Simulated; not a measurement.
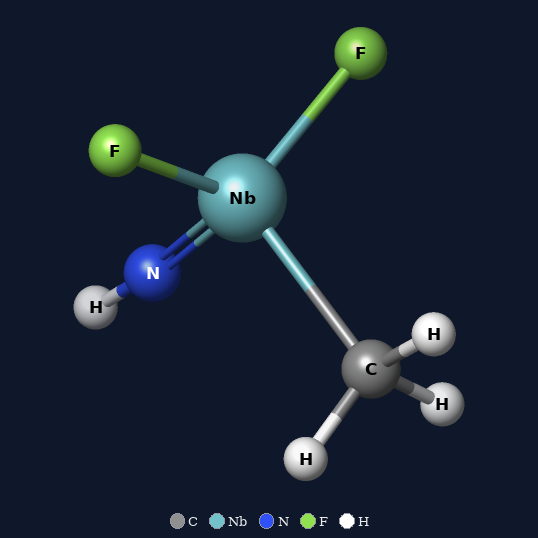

The structure as it stands in the input.

The calculation was set up as follows.

```yaml
crystal:
  periodic: [false, false, false]
  atoms:
    - {symbol: C, position_ang: [-1.257808, 0.136299, -0.435134]}
    - {symbol: Nb, position_ang: [0.867338, 0.027203, -0.212328]}
    - {symbol: N, position_ang: [1.045459, -0.403114, 1.459490]}
    - {symbol: F, position_ang: [1.506723, -1.354736, -1.301950]}
    - {symbol: F, position_ang: [1.582101, 1.731017, -0.515633]}
    - {symbol: H, position_ang: [-1.721968, -0.823792, -0.192898]}
    - {symbol: H, position_ang: [-1.501919, 0.401716, -1.470649]}
    - {symbol: H, position_ang: [-1.677295, 0.891199, 0.235860]}
    - {symbol: H, position_ang: [1.245868, -0.652094, 2.416244]}
basis:
  gaussian: {orbitals: def2-SVP}
magnetization: {spin_polarized: true, initial_magnetization: 0}
hamiltonian: {xc: {name: PBE}, dispersion: d3bj}
md: {timestep: 0.5 fs, n_steps: 20, ensemble: nvt_langevin, temperature: 1500, initial_velocities: maxwell_boltzmann, friction: 0.01, seed: 515}
```

It was started with:

```sh
dft run in.yaml --threads 4 --pin off --events-out ev --progress --plain --max-ram 10444MiB
```

Result (its end):

```
mean field -9566.95378468 eV, -351.5790668729 hartree, gradient 3.2e-5 eV, S^2 0.000000; 1 other end points of the search recorded, 0 dependent functions left out
the calculation of the forces begins
reference -9566.95385997 eV, -351.5790696396 hartree; 24, 24 occupied and 83, 83 virtual orbitals, 1135 factors
md step    20: t =    10.00 fs  T =  1183.4 K  F+E_penalty+E_count = -9567.13159219 eV  E_kin = 1.376706 eV  (36 SCF iters, 3 dispersion substeps)
Total energy: -9567.13166747 eV, -351.5856039449 hartree
Atom 0 at    -1.186738     0.147133    -0.279109 Å, force    -0.892375     1.024079     1.408521 eV/Å
Atom 1 at     0.889483     0.037891    -0.221492 Å, force    -0.225924    -2.007607    -0.574472 eV/Å
Atom 2 at     0.999135    -0.386699     1.460695 Å, force     0.582835     0.204691    -0.523841 eV/Å
Atom 3 at     1.527575    -1.401494    -1.324124 Å, force    -0.186448     0.569760     0.418110 eV/Å
Atom 4 at     1.527417     1.741912    -0.550190 Å, force     0.506662     1.195399    -0.163136 eV/Å
Atom 5 at    -1.944275    -0.435113     0.315497 Å, force     0.681014     0.190876    -0.202374 eV/Å
Atom 6 at    -1.475513     0.148694    -1.311757 Å, force    -0.560745     0.127661    -1.417530 eV/Å
Atom 7 at    -1.230959     1.242715     0.102219 Å, force    -0.129866    -0.978530    -0.387942 eV/Å
Atom 8 at     1.346447    -0.587888     2.370273 Å, force     0.224847    -0.326329     1.442662 eV/Å
Dipole moment:    -0.194417     0.087567     0.169402 e Å
```

The calculation finished and met its thresholds.

Time and hardware: the calculation behind this (9 atoms in its input) took 43 s of wall time on 4 threads of Intel Xeon Platinum 8375C. The host was shared, and the program was a development build.
